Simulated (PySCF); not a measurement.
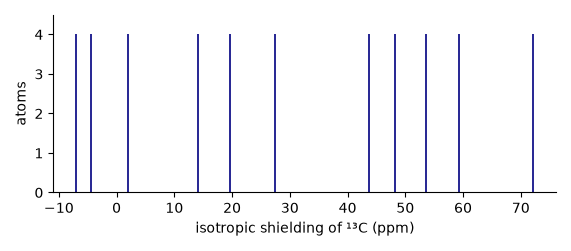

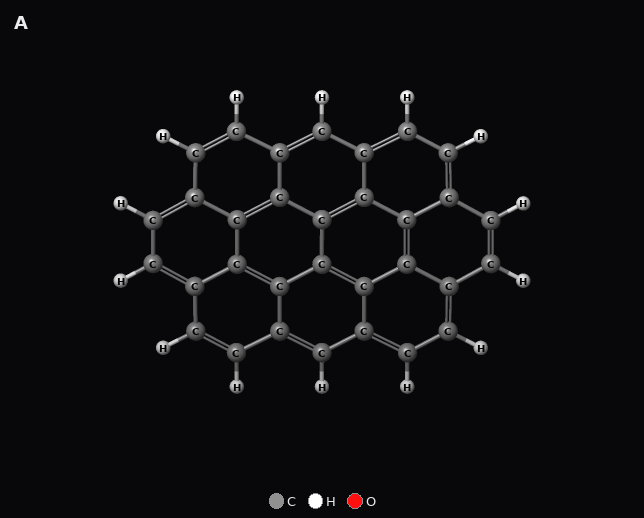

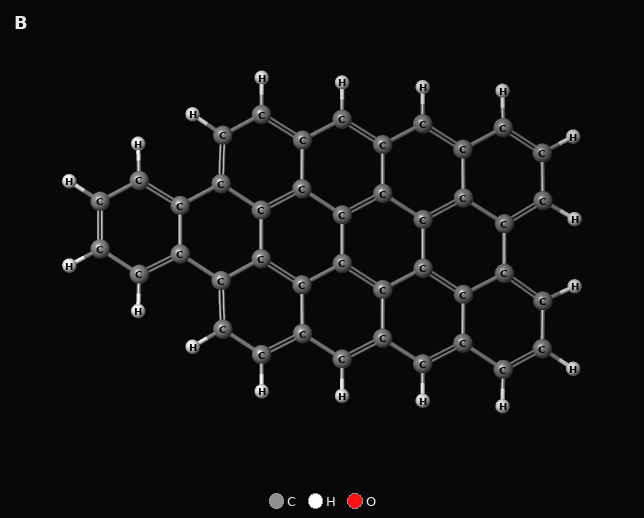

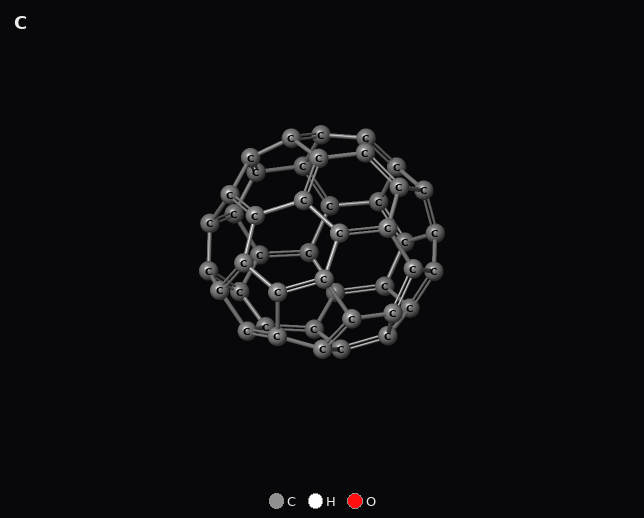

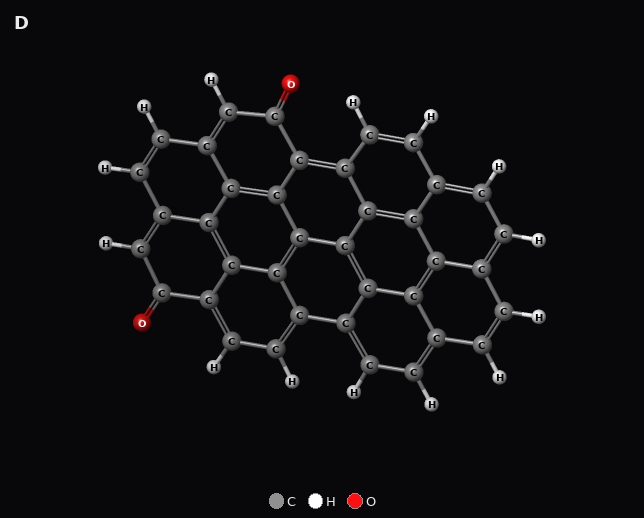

The sticks are computed shieldings of one of the molecules, for one fixed geometry (GFN2-xTB) with near-equal lines merged to their mean. Low shielding means a high chemical shift. Method: GIAO KT3/pcSseg-1 NMR shielding, non-relativistic, gas phase (PySCF 2.14.0).

Which molecule gives this pattern?

Answer. C, `c12c3c4c5c6c7c8c9c%10c%11c%12c%13c%14c%15c%16c%17c%18c%19c(c1c%18c1c3c5c7c3c(c8%11)c%13c%15c%17c13)c1c2c4c(c96)c2c%10c%12c%14c(c%19%16)c12`. Its 44 C atoms give lines at −7.0 (4 atoms), −4.5 (4 atoms), 2.0 (4 atoms), 14.2 (4 atoms), 19.6 (4 atoms), 27.4 (4 atoms), 43.7 (4 atoms), 48.3 (4 atoms), 53.6 (4 atoms), 59.2 (4 atoms), 72.2 (4 atoms) ppm.

Timing: 4 timed runs behind this (KT3/pcSseg-1 NMR shielding; inputs of 44 to 60 atoms) took 60 s to 3.3 min of wall time each, on 2 to 4 threads of AMD EPYC 9R45 or Arm Neoverse N1. The hosts were shared with other jobs.
